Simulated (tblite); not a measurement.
**Geometry relaxation, with input and output: C₂H₄BClO₂**

System: C₂H₄BClO₂, SMILES C=COB(O)Cl.
Method: GFN1-xTB, R-SCC (tblite 0.8.0).

The geometry comes from this level: GFN2-xTB.

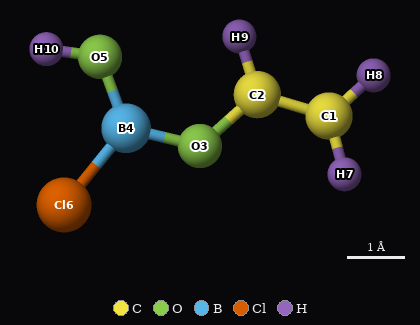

**Figure 1.** The structure as given in the input (ball-and-stick view, seen on its broad side; atoms are numbered from 1 in the order of the input). Bond lengths as drawn: B–Cl 1.75 Å, B–O 1.34 to 1.35 Å, C–C 1.32 Å, C–H 1.07 to 1.08 Å, C–O 1.37 Å and H–O 0.96 Å.

## The input (calc.py)
```python
import json
import numpy as np
from ase.io import read
from tblite.ase import TBLite
from ase.units import kJ, mol as mol_
from ase.units import Debye
from ase.optimize import LBFGS

molecule = read("input.xyz")
start = molecule.get_positions()

molecule.calc = TBLite(method="GFN1-xTB", charge=0, verbosity=0)
opt = LBFGS(molecule, trajectory="opt.traj", logfile="-")
done = opt.run(fmax=0.02, steps=300)
print("converged:", done, "after", opt.nsteps, "steps")
print(f"Potential energy: {molecule.get_potential_energy() / (kJ / mol_):.6f} kJ/mol")
print(f"Dipole: {np.linalg.norm(molecule.get_dipole_moment()) / Debye:.4f} D")
for a, q in zip(molecule, molecule.get_charges()):
    print(f"{a.symbol}{a.index + 1} {q:+.4f}")
print("Final positions (angstrom):")
for a in molecule:
    print(f"{a.symbol:<2} {a.x:12.6f} {a.y:12.6f} {a.z:12.6f}")
print(f"largest displacement {np.linalg.norm(molecule.positions - start, axis=1).max():.4f} angstrom")
json.dump(dict(energy=molecule.get_potential_energy(), forces=molecule.get_forces().tolist(), dipole=molecule.get_dipole_moment().tolist(), charges=molecule.get_charges().tolist(),
               symbols=molecule.get_chemical_symbols(), start=start.tolist(), final=molecule.positions.tolist(), success=bool(done)), open("results.json", "w"))
```

## File input.xyz
```
10

C      0.195640    -2.107510    -0.324840
C      0.341900    -0.796830    -0.272330
O     -0.641060     0.007700     0.242150
B     -0.541850     1.337050     0.385250
O      0.557100     2.035950     0.049230
Cl    -1.953650     2.132250     1.052060
H     -0.697410    -2.584400     0.037280
H      0.969570    -2.728720    -0.733310
H      1.224890    -0.278270    -0.623060
H      0.544860     2.982780     0.187570
```

Launch command:
```bash
python calc.py
```

## What the program printed
```
Step     Time          Energy          fmax
LBFGS:    0 20:07:20     -586.259677        0.772257
LBFGS:    1 20:07:20     -586.271877        0.375051
LBFGS:    2 20:07:20     -586.275889        0.198558
LBFGS:    3 20:07:20     -586.277549        0.146131
LBFGS:    4 20:07:20     -586.278601        0.126395
LBFGS:    5 20:07:20     -586.279627        0.094746
LBFGS:    6 20:07:20     -586.280352        0.056438
LBFGS:    7 20:07:20     -586.280574        0.053880
LBFGS:    8 20:07:20     -586.280720        0.042065
LBFGS:    9 20:07:20     -586.280789        0.022724
LBFGS:   10 20:07:20     -586.280818        0.014589
converged: True after 10 steps
Potential energy: -56567.499897 kJ/mol
Dipole: 2.5320 D
C1 -0.1314
C2 +0.2381
O3 -0.4316
B4 +0.6447
O5 -0.5621
Cl6 -0.2372
H7 +0.0507
H8 +0.0376
H9 +0.0299
H10 +0.3613
Final positions (angstrom):
C      0.200482    -2.112319    -0.327879
C      0.349994    -0.799569    -0.275445
O     -0.640584    -0.003865     0.240493
B     -0.558097     1.342995     0.392935
O      0.556667     2.035315     0.048754
Cl    -1.967664     2.172174     1.064018
H     -0.695774    -2.594253     0.034022
H      0.972216    -2.745776    -0.735184
H      1.238469    -0.278683    -0.628561
H      0.544281     2.983982     0.186846
largest displacement 0.0440 angstrom
```

## Trajectory as extended XYZ (Å, eV, eV/Å), 11 frames, from step=0 to step=10
```
10
Properties=species:S:1:pos:R:3:forces:R:3 step=0 energy=-586.25968
C     0.1956   -2.1075   -0.3248   -0.0366   0.0755   0.0199
C     0.3419   -0.7968   -0.2723   -0.0469   0.0222   0.0286
O    -0.6411    0.0077    0.2422    0.0726  -0.7574  -0.1320
B    -0.5419    1.3371    0.3852   -0.1951   0.2804   0.1190
O     0.5571    2.0360    0.0492    0.4609   0.1231  -0.1670
Cl   -1.9537    2.1322    1.0521   -0.4041   0.3623   0.2115
H    -0.6974   -2.5844    0.0373   -0.1284  -0.1232   0.0426
H     0.9696   -2.7287   -0.7333    0.1147  -0.1387  -0.0615
H     1.2249   -0.2783   -0.6231    0.1901   0.0922  -0.0776
H     0.5449    2.9828    0.1876   -0.0273   0.0636   0.0165
10
Properties=species:S:1:pos:R:3:forces:R:3 step=1 energy=-586.27188
C     0.1951   -2.1064   -0.3246    0.0270  -0.1437  -0.0281
C     0.3412   -0.7965   -0.2719    0.1933  -0.0321  -0.0862
O    -0.6400   -0.0031    0.2403   -0.1015   0.0525   0.0498
B    -0.5446    1.3411    0.3870   -0.0652  -0.0602   0.0206
O     0.5637    2.0377    0.0468    0.1275  -0.0688  -0.0621
Cl   -1.9594    2.1374    1.0551   -0.2365   0.2598   0.1313
H    -0.6992   -2.5862    0.0379   -0.0588  -0.0749   0.0151
H     0.9712   -2.7307   -0.7342    0.0221  -0.0648  -0.0126
H     1.2276   -0.2769   -0.6242    0.0990   0.0382  -0.0407
H     0.5445    2.9837    0.1878   -0.0070   0.0940   0.0128
10
Properties=species:S:1:pos:R:3:forces:R:3 step=2 energy=-586.27589
C     0.1955   -2.1087   -0.3250    0.0263  -0.0285  -0.0165
C     0.3444   -0.7970   -0.2733    0.0629  -0.1044  -0.0353
O    -0.6415   -0.0049    0.2407   -0.0172   0.1113   0.0223
B    -0.5465    1.3410    0.3877   -0.0217  -0.0097   0.0102
O     0.5675    2.0370    0.0452   -0.0688  -0.0149   0.0232
Cl   -1.9650    2.1432    1.0581   -0.0797   0.1725   0.0575
H    -0.7007   -2.5879    0.0383   -0.0084  -0.0439  -0.0050
H     0.9720   -2.7323   -0.7346    0.0166  -0.0744  -0.0111
H     1.2300   -0.2760   -0.6251    0.0856   0.0313  -0.0348
H     0.5443    2.9855    0.1881    0.0045  -0.0393  -0.0105
10
Properties=species:S:1:pos:R:3:forces:R:3 step=3 energy=-586.27755
C     0.1960   -2.1098   -0.3254    0.0059  -0.1104  -0.0141
C     0.3466   -0.7993   -0.2744    0.0221   0.0772  -0.0011
O    -0.6422   -0.0046    0.2410    0.0554   0.0579  -0.0148
B    -0.5478    1.3414    0.3884   -0.0367   0.0328   0.0213
O     0.5681    2.0367    0.0449   -0.1354  -0.0266   0.0481
Cl   -1.9691    2.1493    1.0606    0.0290   0.1024   0.0051
H    -0.7016   -2.5896    0.0384    0.0376  -0.0155  -0.0233
H     0.9728   -2.7347   -0.7351   -0.0060  -0.0592   0.0003
H     1.2329   -0.2748   -0.6263    0.0201  -0.0154  -0.0091
H     0.5442    2.9854    0.1880    0.0079  -0.0432  -0.0124
10
Properties=species:S:1:pos:R:3:forces:R:3 step=4 energy=-586.27860
C     0.1965   -2.1126   -0.3259    0.0306   0.1004  -0.0055
C     0.3484   -0.7992   -0.2751   -0.0308  -0.0629   0.0095
O    -0.6416   -0.0037    0.2409    0.0660   0.0247  -0.0237
B    -0.5495    1.3423    0.3893   -0.0722   0.0343   0.0345
O     0.5663    2.0360    0.0454   -0.1181  -0.0107   0.0438
Cl   -1.9714    2.1553    1.0625    0.0858   0.0525  -0.0240
H    -0.7015   -2.5910    0.0381    0.0346  -0.0163  -0.0218
H     0.9733   -2.7373   -0.7354   -0.0035  -0.0614  -0.0015
H     1.2352   -0.2744   -0.6273   -0.0004  -0.0302  -0.0008
H     0.5443    2.9846    0.1877    0.0081  -0.0303  -0.0106
10
Properties=species:S:1:pos:R:3:forces:R:3 step=5 energy=-586.27963
C     0.1975   -2.1132   -0.3265    0.0204   0.0486  -0.0051
C     0.3497   -0.8003   -0.2757   -0.0228   0.0221   0.0138
O    -0.6401   -0.0024    0.2404    0.0393  -0.0321  -0.0201
B    -0.5523    1.3435    0.3907   -0.0750   0.0109   0.0311
O     0.5629    2.0351    0.0465   -0.0584   0.0225   0.0251
Cl   -1.9720    2.1613    1.0636    0.0869   0.0254  -0.0280
H    -0.7009   -2.5925    0.0374    0.0488  -0.0012  -0.0266
H     0.9736   -2.7405   -0.7357   -0.0203  -0.0321   0.0083
H     1.2370   -0.2745   -0.6281   -0.0242  -0.0498   0.0086
H     0.5446    2.9837    0.1873    0.0053  -0.0142  -0.0071
10
Properties=species:S:1:pos:R:3:forces:R:3 step=6 energy=-586.28035
C     0.1987   -2.1134   -0.3271    0.0152   0.0316  -0.0039
C     0.3505   -0.8003   -0.2759   -0.0138   0.0179   0.0094
O    -0.6383   -0.0017    0.2398   -0.0192  -0.0530   0.0012
B    -0.5560    1.3444    0.3923   -0.0239  -0.0124   0.0067
O     0.5590    2.0349    0.0480   -0.0052  -0.0012   0.0009
Cl   -1.9707    2.1667    1.0640    0.0412   0.0191  -0.0108
H    -0.6993   -2.5937    0.0363    0.0405   0.0051  -0.0219
H     0.9733   -2.7437   -0.7357   -0.0215  -0.0061   0.0106
H     1.2380   -0.2758   -0.6285   -0.0117  -0.0387   0.0046
H     0.5449    2.9826    0.1869   -0.0016   0.0376   0.0030
10
Properties=species:S:1:pos:R:3:forces:R:3 step=7 energy=-586.28057
C     0.1993   -2.1129   -0.3274    0.0102   0.0055  -0.0039
C     0.3505   -0.8000   -0.2759   -0.0052   0.0128   0.0049
O    -0.6381   -0.0021    0.2397   -0.0415  -0.0317   0.0131
B    -0.5574    1.3444    0.3929    0.0001  -0.0286  -0.0051
O     0.5575    2.0347    0.0485    0.0140   0.0220  -0.0035
Cl   -1.9695    2.1686    1.0639    0.0138   0.0215   0.0003
H    -0.6981   -2.5940    0.0355    0.0265   0.0040  -0.0155
H     0.9728   -2.7448   -0.7355   -0.0126   0.0019   0.0072
H     1.2381   -0.2768   -0.6286    0.0003  -0.0225   0.0009
H     0.5449    2.9830    0.1868   -0.0054   0.0151   0.0014
10
Properties=species:S:1:pos:R:3:forces:R:3 step=8 energy=-586.28072
C     0.1999   -2.1124   -0.3276    0.0045  -0.0075  -0.0026
C     0.3504   -0.7997   -0.2757   -0.0039   0.0009   0.0027
O    -0.6388   -0.0029    0.2399   -0.0385  -0.0084   0.0147
B    -0.5583    1.3438    0.3932    0.0228  -0.0165  -0.0120
O     0.5567    2.0351    0.0488    0.0085  -0.0021  -0.0049
Cl   -1.9685    2.1703    1.0639   -0.0003   0.0195   0.0055
H    -0.6968   -2.5941    0.0348    0.0082  -0.0004  -0.0074
H     0.9723   -2.7455   -0.7353    0.0023   0.0035   0.0006
H     1.2382   -0.2779   -0.6286    0.0069  -0.0044  -0.0001
H     0.5449    2.9834    0.1867   -0.0105   0.0154   0.0035
10
Properties=species:S:1:pos:R:3:forces:R:3 step=9 energy=-586.28079
C     0.2003   -2.1122   -0.3278    0.0014  -0.0105  -0.0016
C     0.3502   -0.7996   -0.2756   -0.0044  -0.0035   0.0021
O    -0.6399   -0.0036    0.2402   -0.0199   0.0066   0.0088
B    -0.5583    1.3433    0.3931    0.0148  -0.0073  -0.0071
O     0.5565    2.0352    0.0488    0.0074   0.0051  -0.0036
Cl   -1.9679    2.1715    1.0639    0.0030   0.0137   0.0032
H    -0.6960   -2.5941    0.0343   -0.0034  -0.0045  -0.0024
H     0.9721   -2.7457   -0.7352    0.0117   0.0030  -0.0037
H     1.2384   -0.2785   -0.6286    0.0023   0.0040   0.0028
H     0.5446    2.9839    0.1868   -0.0129  -0.0065   0.0015
10
Properties=species:S:1:pos:R:3:forces:R:3 step=10 energy=-586.28082
C     0.2005   -2.1123   -0.3279   -0.0004  -0.0061  -0.0005
C     0.3500   -0.7996   -0.2754   -0.0056  -0.0046   0.0024
O    -0.6406   -0.0039    0.2405   -0.0028   0.0066   0.0016
B    -0.5581    1.3430    0.3929    0.0069   0.0040  -0.0022
O     0.5567    2.0353    0.0488    0.0029  -0.0056  -0.0034
Cl   -1.9677    2.1722    1.0640    0.0095   0.0090   0.0000
H    -0.6958   -2.5943    0.0340   -0.0060  -0.0064  -0.0014
H     0.9722   -2.7458   -0.7352    0.0135   0.0032  -0.0044
H     1.2385   -0.2787   -0.6286   -0.0046   0.0051   0.0061
H     0.5443    2.9840    0.1868   -0.0133  -0.0052   0.0019
```

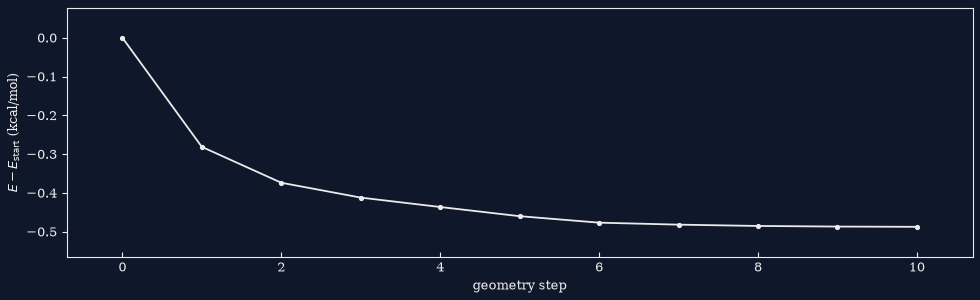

**Figure 2.** Progress of the relaxation, step by step (steps are counted from 0).

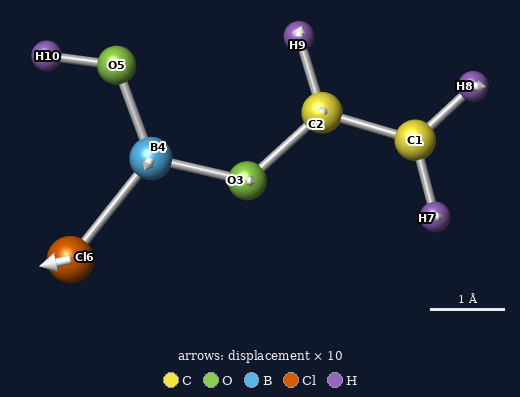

**Figure 3.** The starting structure with the displacements as white arrows, magnified 10 times (ball-and-stick view, seen at a tilt). The two geometries are laid on each other by the best rigid fit. The largest move after the best rigid fit is that of Cl6, 0.044 Å. Largest moves by element: Cl 0.044 Å, B 0.019 Å, H 0.017 Å, O 0.012 Å, C 0.009 Å. Among the contacts that change: O3–B4 1.341 → 1.358 Å, B4–Cl6 1.752 → 1.768 Å, B4–O5 1.345 → 1.357 Å, C2–H9 1.082 → 1.089 Å. Over 10 geometry steps the energy falls by 0.49 kcal/mol. Largest force component: 0.76 eV/Å at the start, 0.014 eV/Å at the end. (Atoms are counted from 1 in the order of the input.)

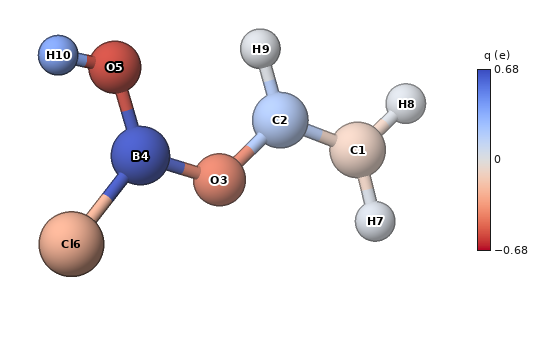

**Figure 4.** Mulliken charges, as the colour of each atom (ball-and-stick view, seen at a tilt; atoms are numbered from 1 in the order of the input). By element: C −0.13 to +0.24, O −0.56 to −0.43, B +0.64, Cl −0.24 and H +0.03 to +0.36 e.

## Summary

- outcome: converged
- total energy: −21.545423 hartree
- largest force: 0.015 eV/Å
- dipole moment: 2.53 D
- hardware: 1 thread of AMD EPYC (Zen 5), 16 GiB of memory available, shared host
- peak memory: 0.11 GiB

## Remarks

Settings chosen away from the usual ones: optimiser.

Time and hardware: the tblite run behind this (10 atoms in its input) needed 0.32 s of wall time on one thread of AMD EPYC 9R45 (Zen 5). The machine was shared, so the time is rough.
